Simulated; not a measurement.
# Resistivity from frozen vibrations: Ni(111) with 4 thermally displaced layers, 2x2

How much do lattice vibrations at 800 K scatter the electrons of Ni? Layers with random displacements are laid between perfect leads, and the resistance is followed against their length.

Calculated with an electronic-structure code; plane-wave DFT, PBE, PAW files, collinear spin; ballistic transport by layer matching (Landauer), zero bias; PAW set soft_1.

## Step 1: Set-up

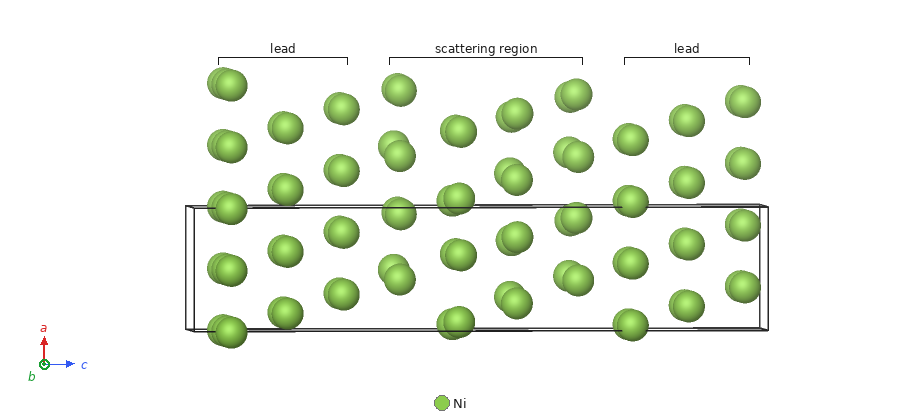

The starting structure, seen from the side, with the c axis across the page (nickel green). 2×1×1 cells are drawn. Some periodic images of atoms are drawn too.

The cell holds 40 atoms: 40 Ni. Its edges and angles: a = 4.984 Å, b = 4.984 Å, c = 20.397 Å, α = 93.5°, β = 86.5°, γ = 120.0°. It derives from Ni. Regions: lead, 24 atoms (24 Ni); scattering region, 16 atoms (16 Ni). The structure is stacked along c, and the current runs across the ab planes.

## Step 2: With 4 displaced layers

Each atom of 4 layers is moved at random, by amounts drawn from a normal law 0.0994 Å wide in each direction from the Debye model (450 K) at 800 K. The layers about the cell's end stay perfect and serve as the lead. Disorder leaves little or no symmetry, which makes such runs dear. Energies from -0.05 to 0.05 eV in steps of 0.05 eV are too few for the program's thermal sum, so it prints no conductance; for a metal the transmission near the Fermi level serves, at a fraction of the cost.

Contents of input.yaml:

```yaml
crystal:
  lattice:
    - [4.9836885938, 0.0, 0.0]
    - [-2.4918442969, 4.3160009268, 0.0]
    - [1.2459221485, -0.7193334878, 20.3458234862]
  atoms:
    - { symbol: Ni, position: [0.9916666667, 0.0083333333, 0.05], spin: 1.0 }
    - { symbol: Ni, position: [0.9916666667, 0.5083333333, 0.05], spin: 1.0 }
    - { symbol: Ni, position: [0.4916666667, 0.0083333333, 0.05], spin: 1.0 }
    - { symbol: Ni, position: [0.4916666667, 0.5083333333, 0.05], spin: 1.0 }
    - { symbol: Ni, position: [0.1416666667, 0.3583333333, 0.15], spin: 1.0 }
    - { symbol: Ni, position: [0.1416666667, 0.8583333333, 0.15], spin: 1.0 }
    - { symbol: Ni, position: [0.6416666667, 0.3583333333, 0.15], spin: 1.0 }
    - { symbol: Ni, position: [0.6416666667, 0.8583333333, 0.15], spin: 1.0 }
    - { symbol: Ni, position: [0.2916666667, 0.2083333333, 0.25], spin: 1.0 }
    - { symbol: Ni, position: [0.2916666667, 0.7083333333, 0.25], spin: 1.0 }
    - { symbol: Ni, position: [0.7916666667, 0.2083333333, 0.25], spin: 1.0 }
    - { symbol: Ni, position: [0.7916666667, 0.7083333333, 0.25], spin: 1.0 }
    - { symbol: Ni, position: [0.9421316888, 0.055812257, 0.3531289135], spin: 1.0 }
    - { symbol: Ni, position: [0.9372959298, 0.5462905508, 0.3517666453], spin: 1.0 }
    - { symbol: Ni, position: [0.479155325, 0.0795729077, 0.3465617602], spin: 1.0 }
    - { symbol: Ni, position: [0.4092157382, 0.5440120918, 0.3502019064], spin: 1.0 }
    - { symbol: Ni, position: [0.0437870747, 0.4022797271, 0.4439128518], spin: 1.0 }
    - { symbol: Ni, position: [0.0710510465, 0.8955407211, 0.4484546521], spin: 1.0 }
    - { symbol: Ni, position: [0.6119869054, 0.4322392273, 0.4493720181], spin: 1.0 }
    - { symbol: Ni, position: [0.6109754443, 0.8932991879, 0.451717373], spin: 1.0 }
    - { symbol: Ni, position: [0.2613751305, 0.2598931504, 0.5463674851], spin: 1.0 }
    - { symbol: Ni, position: [0.2178317879, 0.7479705613, 0.5510758075], spin: 1.0 }
    - { symbol: Ni, position: [0.7192498839, 0.2533860697, 0.5492220742], spin: 1.0 }
    - { symbol: Ni, position: [0.7546368367, 0.7635666107, 0.5517362447], spin: 1.0 }
    - { symbol: Ni, position: [0.8764945675, 0.1059865263, 0.6538302696], spin: 1.0 }
    - { symbol: Ni, position: [0.9057225376, 0.5805680362, 0.6573965786], spin: 1.0 }
    - { symbol: Ni, position: [0.427293227, 0.126543382, 0.6512920511], spin: 1.0 }
    - { symbol: Ni, position: [0.4005991616, 0.6435098181, 0.6595772357], spin: 1.0 }
    - { symbol: Ni, position: [0.0416666667, 0.4583333333, 0.75], spin: 1.0 }
    - { symbol: Ni, position: [0.0416666667, 0.9583333333, 0.75], spin: 1.0 }
    - { symbol: Ni, position: [0.5416666667, 0.4583333333, 0.75], spin: 1.0 }
    - { symbol: Ni, position: [0.5416666667, 0.9583333333, 0.75], spin: 1.0 }
    - { symbol: Ni, position: [0.1916666667, 0.3083333333, 0.85], spin: 1.0 }
    - { symbol: Ni, position: [0.1916666667, 0.8083333333, 0.85], spin: 1.0 }
    - { symbol: Ni, position: [0.6916666667, 0.3083333333, 0.85], spin: 1.0 }
    - { symbol: Ni, position: [0.6916666667, 0.8083333333, 0.85], spin: 1.0 }
    - { symbol: Ni, position: [0.8416666667, 0.1583333333, 0.95], spin: 1.0 }
    - { symbol: Ni, position: [0.8416666667, 0.6583333333, 0.95], spin: 1.0 }
    - { symbol: Ni, position: [0.3416666667, 0.1583333333, 0.95], spin: 1.0 }
    - { symbol: Ni, position: [0.3416666667, 0.6583333333, 0.95], spin: 1.0 }
magnetization:
  spin_polarized: true
kpoints:
  mp_grid: { grid: [5, 5, 1] }
hamiltonian:
  xc: pbe
  pseudopotentials: { kind: paw, paw: { folder: soft_1 } }
scf:
  occupations: { method: fermi_dirac, width: 0.1 }
output:
  transmission:
    leads: [[0, 4]]
    kmesh: [10, 10]
    e_range: [-0.05, 0.05]
    de: 0.05
  write_potential: true
  write_density: true
  volumetric_format: npy
  elf: true
```

Started as:

```
$ dft run input.yaml --threads 4 --pin off --max-ram 15360MiB --backend cpu --events-out ev --progress --plain --runs-dir out
```

Numbers of over 12 decimals in the logs are rounded to 6 here.

Log:

```text
Engine: dft, x86_64-unknown-linux-gnu
Pseudopotentials: kind: paw
Pseudopotential: Ni, paw, valence charge 18, recommended cutoff 420 eV (normal), soft_1/Ni.paw
Functional definition: PBE
  parameter kappa = 0.804
  parameter beta = 0.066725
  exchange = pbe_x(kappa = kappa, mu = beta*pi^2/3)
  correlation = pbe_c(beta = beta)
Crystal: 40 atoms, lattice volume = 437.631 Å³
Basis set: ecut = 420 eV, 8543 PW (Γ)
Bands: 456, of which v1, the nominal top of the filled ones, is band 360 counted from 1 (359 counted from 0)
Symmetry: 1 space group operations
Space group: P1 (ITA 1), of the structure as read, at distance tolerance 7.6e-5 Å
Magnetic group: BNS 1.1 (UNI 1), of the structure as read, at distance tolerance 7.6e-5 Å
k-points: 13 of 25 (time reversal used)
Non-local potential: Ni, projectors of the file, l = 0: 3, l = 1: 2, l = 2: 3, l = 3: 1
PAW form: soft (Blöchl's): semilocal exchange-correlation on the pseudo side does not see the compensation charge
PAW one-centre angular grid: Ni, 590 points (default); XC on 64 Gauss nodes
Initial density: superposition of atomic densities (chi_scale 0.1, normalization cell)
Starting moments: Σ|m| = 40 μB on 40 of 40 sites
Initial wavefunctions: pseudopotential atomic-orbital guess
Functional: x = pbe(κ = 0.804, μ = 0.219515), c = pbe(β = 0.066725)
iter 1 solved again at ethr=2.87e-3 eV; its pass at ethr=3.10e-3 eV (dr2=2.07e1 eV) is discarded
SCF iter   1: F=—  HF=-233559.478255 eV  |F-HF|=—  |Δ(HF+E_count)|=         —  Δρ=4.57e-2 (↑4.57e-2 ↓4.54e-2)  dr2=2.07e1  dr2_m=3.92e-1  M=32.682 μB ∫|m|=34.801 μB  β_m=0.30  ethr=2.87e-3  ⟨swp⟩=2.0  Hψ=55556  notcnv=0
Mixer restart at iter 1: flushing history
preconditioner: auto → Kerker (q_TF=auto, 2.964 Å⁻¹)  [metal: Δε(μ)=0.002 eV  Ē_g=8.754 eV  σ=0.100 eV  W_gap=0.00  n_scr=206 (ndim 8)  ℏωp=35.5 eV  f_vac=0.000  D(μ)=61.95/eV (n_scr^D=920)]
spin=Collinear: Kerker preconditioning applied to the charge; magnetization (m = ρ↑ − ρ↓) channel mixes plain (no charge-response kernel on spin).
SCF iter   2: F=—  HF=-233559.299375 eV  |F-HF|=—  |Δ(HF+E_count)|=   1.79e-1  Δρ=1.41e-2 (↑1.24e-2 ↓1.41e-2)  dr2=1.53e0  dr2_m=4.15e-1  M=31.086 μB ∫|m|=33.481 μB  β_m=0.32  ethr=2.87e-3  ⟨swp⟩=3.6  Hψ=18869  notcnv=0  defer=1
SCF iter   3: F=—  HF=-233570.047581 eV  |F-HF|=—  |Δ(HF+E_count)|=    1.07e1  Δρ=1.64e-2 (↑8.03e-3 ↓1.64e-2)  dr2=1.18e0  dr2_m=3.93e-1  M=30.030 μB ∫|m|=32.692 μB  β_m=0.66  ethr=2.12e-4  ⟨swp⟩=2.9  Hψ=19657  notcnv=0  defer=1516
SCF iter   4: F=—  HF=-233586.513377 eV  |F-HF|=—  |Δ(HF+E_count)|=    1.65e1  Δρ=2.54e-2 (↑9.33e-3 ↓2.54e-2)  dr2=3.43e0  dr2_m=3.25e-1  M=27.296 μB ∫|m|=30.534 μB  β_m=0.33  ethr=1.65e-4  ⟨swp⟩=2.8  Hψ=21350  notcnv=0  defer=1525
SCF iter   5: F=—  HF=-233586.376711 eV  |F-HF|=—  |Δ(HF+E_count)|=   1.37e-1  Δρ=1.06e-2 (↑5.58e-3 ↓1.06e-2)  dr2=6.10e-1  dr2_m=8.01e-2  M=27.796 μB ∫|m|=30.898 μB  β_m=0.51  ethr=1.65e-4  ⟨swp⟩=2.0  Hψ=22561  notcnv=0  defer=1567
SCF iter   6: F=—  HF=-233587.879734 eV  |F-HF|=—  |Δ(HF+E_count)|=    1.50e0  Δρ=3.29e-3 (↑3.29e-3 ↓3.25e-3)  dr2=5.36e-2  dr2_m=4.30e-3  M=26.280 μB ∫|m|=29.656 μB  β_m=0.75  ethr=8.47e-5  ⟨swp⟩=2.0  Hψ=21704  notcnv=0  defer=1584
SCF iter   7: F=—  HF=-233587.955828 eV  |F-HF|=—  |Δ(HF+E_count)|=   7.61e-2  Δρ=2.04e-3 (↑1.44e-3 ↓2.04e-3)  dr2=3.32e-2  dr2_m=3.72e-3  M=26.481 μB ∫|m|=29.860 μB  β_m=0.88  ethr=7.44e-6  ⟨swp⟩=2.0  Hψ=23422  notcnv=0  defer=1588
SCF iter   8: F=—  HF=-233587.956868 eV  |F-HF|=—  |Δ(HF+E_count)|=   1.04e-3  Δρ=2.43e-3 (↑1.05e-3 ↓2.43e-3)  dr2=3.86e-2  dr2_m=2.28e-3  M=26.446 μB ∫|m|=29.833 μB  β_m=0.65  ethr=4.62e-6  ⟨swp⟩=2.0  Hψ=20029  notcnv=0  defer=1590
[...]
SCF iter  14: F=—  HF=-233587.954285 eV  |F-HF|=—  |Δ(HF+E_count)|=   7.55e-5  Δρ=6.56e-5 (↑2.58e-5 ↓6.56e-5)  dr2=1.97e-5  dr2_m=2.82e-6  M=26.462 μB ∫|m|=29.844 μB  β_m=0.73  ethr=1.89e-8  ⟨swp⟩=2.2  Hψ=15702  notcnv=0  defer=1594
SCF iter  15: F=—  HF=-233587.954304 eV  |F-HF|=—  |Δ(HF+E_count)|=   1.93e-5  Δρ=3.55e-5 (↑1.27e-5 ↓3.55e-5)  dr2=8.28e-6  dr2_m=7.05e-7  M=26.464 μB ∫|m|=29.846 μB  β_m=0.64  ethr=2.74e-9  ⟨swp⟩=2.0  Hψ=20464  notcnv=0  defer=1594
SCF iter  16: F=—  HF=-233587.954304 eV  |F-HF|=—  |Δ(HF+E_count)|=   1.79e-7  Δρ=1.84e-5 (↑6.82e-6 ↓1.84e-5)  dr2=2.42e-6  dr2_m=2.11e-7  M=26.465 μB ∫|m|=29.847 μB  β_m=0.56  ethr=1.15e-9  ⟨swp⟩=2.0  Hψ=17097  notcnv=0  defer=1594
SCF iter  17: F=—  HF=-233587.954304 eV  |F-HF|=—  |Δ(HF+E_count)|=   1.31e-7  Δρ=6.60e-6 (↑2.30e-6 ↓6.60e-6)  dr2=6.08e-7  dr2_m=4.40e-8  M=26.465 μB ∫|m|=29.847 μB  β_m=0.70  ethr=3.36e-10  ⟨swp⟩=2.1  Hψ=20634  notcnv=0  defer=1594
SCF iter  18: F=—  HF=-233587.954304 eV  |F-HF|=—  |Δ(HF+E_count)|=   2.79e-8  Δρ=7.13e-6 (↑2.05e-6 ↓7.13e-6)  dr2=4.58e-7  dr2_m=3.84e-8  M=26.465 μB ∫|m|=29.847 μB  β_m=0.85  ethr=8.45e-11  ⟨swp⟩=2.2  Hψ=20098  notcnv=0  defer=1594
SCF iter  19: F=—  HF=-233587.954304 eV  |F-HF|=—  |Δ(HF+E_count)|=   4.83e-9  Δρ=4.60e-6 (↑1.61e-6 ↓4.60e-6)  dr2=2.30e-7  dr2_m=1.24e-8  M=26.465 μB ∫|m|=29.847 μB  β_m=0.78  ethr=6.37e-11  ⟨swp⟩=1.5  Hψ=11869  notcnv=0  defer=1594
SCF iter  20: F=—  HF=-233587.954304 eV  |F-HF|=—  |Δ(HF+E_count)|=   4.37e-9  Δρ=2.54e-6 (↑9.85e-7 ↓2.54e-6)  dr2=3.07e-8  dr2_m=4.64e-9  M=26.465 μB ∫|m|=29.847 μB  β_m=0.83  ethr=3.20e-11  ⟨swp⟩=2.0  Hψ=20551  notcnv=0  defer=1594
SCF iter  21: F=—  HF=-233587.954304 eV  |F-HF|=—  |Δ(HF+E_count)|=  9.90e-10  Δρ=1.80e-6 (↑5.28e-7 ↓1.80e-6)  dr2=2.02e-8  dr2_m=2.09e-9  M=26.465 μB ∫|m|=29.847 μB  β_m=0.91  ethr=4.27e-12  ⟨swp⟩=2.1  Hψ=15686  notcnv=0  defer=1594
SCF iter  22: F=—  HF=-233587.954304 eV  |F-HF|=—  |Δ(HF+E_count)|=   5.06e-9  Δρ=4.88e-6 (↑1.54e-6 ↓4.88e-6)  dr2=1.76e-7  dr2_m=1.19e-8  M=26.465 μB ∫|m|=29.847 μB  β_m=0.66  ethr=2.80e-12  ⟨swp⟩=2.0  Hψ=20766  notcnv=0  defer=1594
SCF iter  23: F=-233587.954304 eV  HF=-233587.954304 eV  |F-HF|=7.76e-8  |Δ(HF+E_count)|=   5.62e-9  Δρ=1.96e-6 (↑4.74e-7 ↓1.96e-6)  dr2=7.90e-8  dr2_m=2.37e-9  M=26.465 μB ∫|m|=29.847 μB  ethr=2.80e-12  ⟨swp⟩=8.1  Hψ=53624  notcnv=0
SCF 1 converged in 23 iterations: F = -233587.954304 eV  dr2 = 7.90e-8
  greatest PAW one-centre occupation: 1.001 electrons in one spin orbital (limit 2), on the Ni atom at site 20 (counted from 0), in its partial waves of l = 1
transmission: 279 of 2704 steps passed
transmission: 546 of 2704 steps passed
[...]
transmission: 2704 of 2704 steps passed
SCF converged after 23 iterations
Magnetization: 26.4651 μB (373.2326 up, 346.7674 down)
Absolute magnetization: 29.8856 μB (∫|ρ↑−ρ↓|, with the PAW one-centre terms)
Spin contamination: 0.2867 ħ² per cell (⟨S²⟩ above its minimum at these occupations)
Per-site moments (μB) at R_I (Å): [(0.700963, 1.027886), (0.700167, 1.027886), (0.704090, 1.027886), (0.700372, 1.027886), (0.699798, 1.027886), (0.702383, 1.027886), (0.701003, 1.027886), (0.700391, 1.027886), (0.701016, 1.016075), (0.701045, 1.012213), (0.698263, 0.967113), (0.688817, 1.027886), (0.694639, 0.968811), (0.696582, 0.922077), (0.701610, 0.951730), (0.698378, 0.971792), (0.710818, 0.918275), (0.696489,  [...]
Free energy (F): -233587.954304 eV
Harris-Foulkes:  -233587.954304 eV  (|F-HF|=7.76e-8)
Internal energy: -233585.836565 eV  (E = F + TS)
E sigma→0 (E₀):  -233586.895434 eV
Entropy (-TS):   -2.117740 eV (-52.943 meV/atom)
Fermi energy:    17.835346 eV
--- Per-component energies (eV) ---
  E_band       = -11629.559310
  E_kinetic    = 13571.153013
  E_local      = -110768.303353  (includes V_loc(G=0)·N_el)
  E_nonlocal   = -4696.745220
  E_hartree    = 60009.174966
  E_xc         = -4514.370461
  E_vxc        = -5824.649000  (∫ρ·V_xc dr)
  E_paw        = -66253.457511  (= ΣΔE_a)
  E_vpaw       = -23929.407225  (= ΣTr[D̂ρ^β])
  E_aug_tail   = 0.040240  (compensation charges beyond the density's cutoff)
  E_ewald      = -120933.328239
  E_smearing   = -2.117740  (= −TS)
  E_closure    = -0.000000  (closes the sum)
  Σ components = -233587.954304   (vs F -233587.954304, Δ=0.00e0)
--- Band table (eV; the first three rows and the last of 26) ---
  k-point 0 ↑: bands = [... 356 lower, 17.2647, 17.2681, 17.2710, 17.2820, 17.2904, 17.2932, 17.2969, 17.3004, ... 92 higher]
  k-point 1 ↑: bands = [... 356 lower, 17.1965, 17.2030, 17.2106, 17.2193, 17.2278, 17.2449, 17.2707, 17.2826, ... 92 higher]
  k-point 2 ↑: bands = [... 356 lower, 17.1842, 17.1951, 17.2051, 17.2141, 17.2269, 17.2372, 17.2448, 17.2490, ... 92 higher]
  k-point 12 ↓: bands = [... 356 lower, 17.9659, 18.0157, 18.0414, 18.0662, 18.0738, 18.0763, 18.0952, 18.1010, ... 92 higher]
--- Transmission ---
  basis      : 199 plane waves across, 26 finite elements along
  points     : 52, standing for a mesh of 10 x 10
  energies   : 3 from -0.050000 to 0.050000 eV about the Fermi level, 0.050000 eV apart; the leads are filled to 0.000000 eV, and channels, transmission and decay are at 0.000000 eV
  crystal 0  : Ni4, at the sites [0, 4], period 2.0346 Å, over 12.21 Å; its Hamiltonian steps by up to 5.9 meV
    offset         : up to 0.0000 Å between an atom of the period and one for which it stands
    channels       : 2.490000e0 up, 7.160000e0 down
    conductance    : none, the energies end too early or step too widely for 300 K: set another output.transmission.e_range or a lower de, or, where they end at an eighth of basis.ecutwfc, a higher one
  junction   : crystal 0 to crystal 0, 0.69 to 19.00 Å
    transmission   : 2.410632e0 up, 4.779052e0 down
    conductance    : none, the energies end too early or step too widely for 300 K: set another output.transmission.e_range or a lower de, or, where they end at an eighth of basis.ecutwfc, a higher one
```

Wall time 9.6 min (4 threads of Intel Xeon 6975P-C (Granite Rapids), shared host); peak memory 6.1 GiB.

Reading the cycles: dr2 is the Hartree energy of the density residual (eV), the measure of convergence; HF is the Harris–Foulkes estimate of the energy, which meets the free energy F at convergence.

Numbers from this step:

```
free energy                                                   : -233587.9543 eV
energy at zero smearing                                       : -233586.8954 eV
Fermi energy                                                  : 17.84 eV
total moment                                                  : 26.47 μB
absolute moment                                               : 29.89 μB
cell area                                                     : 21.51 Å²
transmission at the energy nearest the Fermi level, spin up   : 2.411
transmission at the energy nearest the Fermi level, spin down : 4.779
channels at the energy nearest the Fermi level, spin up       : 2.49
channels at the energy nearest the Fermi level, spin down     : 7.16
step of the lead's Hamiltonian                                : 5.9 meV
```

Per spin. Table of transmission, zone mean by energy, zero at the Fermi level:

```
energy (eV)  T up  T down
    -0.0500  2.42    4.38
     0.0000  2.41    4.78
     0.0500  2.41    4.69
```

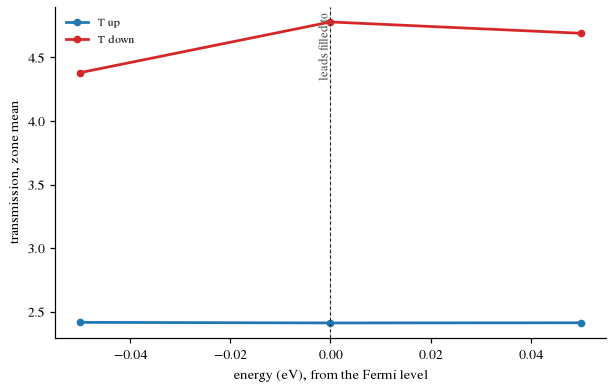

Transmission, zone mean, plotted against energy.

Per spin. Table of open channels, zone mean by energy, zero at the Fermi level:

```
energy (eV)  lead up  lead down
    -0.0500     2.49       6.46
     0.0000     2.49       7.16
     0.0500     2.49       7.06
```

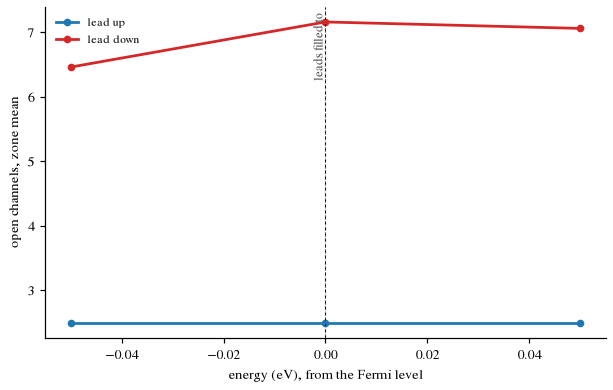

Open channels, zone mean against energy.

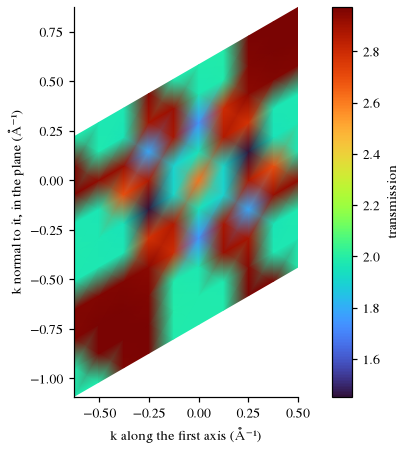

Transmission over k1 and k2. At 0.0000 eV from the Fermi level, spin up.

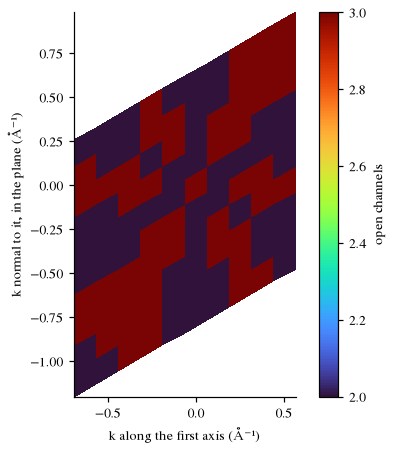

Open channels over k1 and k2. At 0.0000 eV from the Fermi level, spin up.

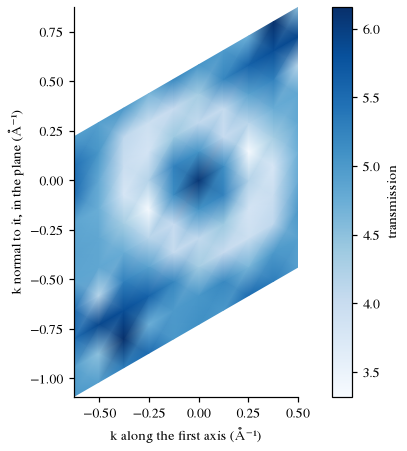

Transmission over k1 and k2. At 0.0000 eV from the Fermi level, spin down.

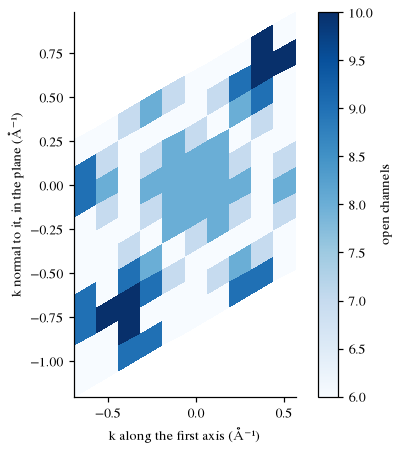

Open channels over k1 and k2. At 0.0000 eV from the Fermi level, spin down.

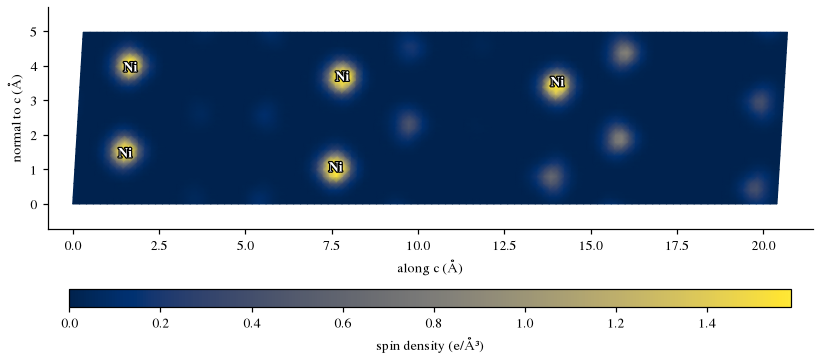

Spin density in the ca plane at fractional y = 0.544, with atoms of Ni within 0.2 Å of it. The map starts off the cell's origin, so that atoms lie inside it.

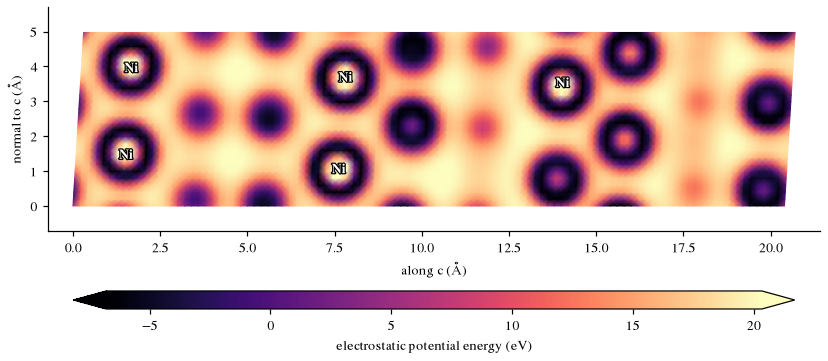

Electrostatic potential energy in the ca plane at fractional y = 0.544, with atoms of Ni within 0.2 Å of it. With pseudopotentials it is smooth inside the atoms' cores, unlike the true potential. The map starts off the cell's origin, so that atoms lie inside it.

(Part 1 of 3 ends here.)

[Logs are printed without paths, hosts, clocks, repeated set-up lines and the standing remarks that a program may print on its own settings, such as how far it seeks lower states.]

[Hosts, paths, dates, database ids (printed as entryN), source tags and the programs' standing remarks are cut or masked in the printed files.]
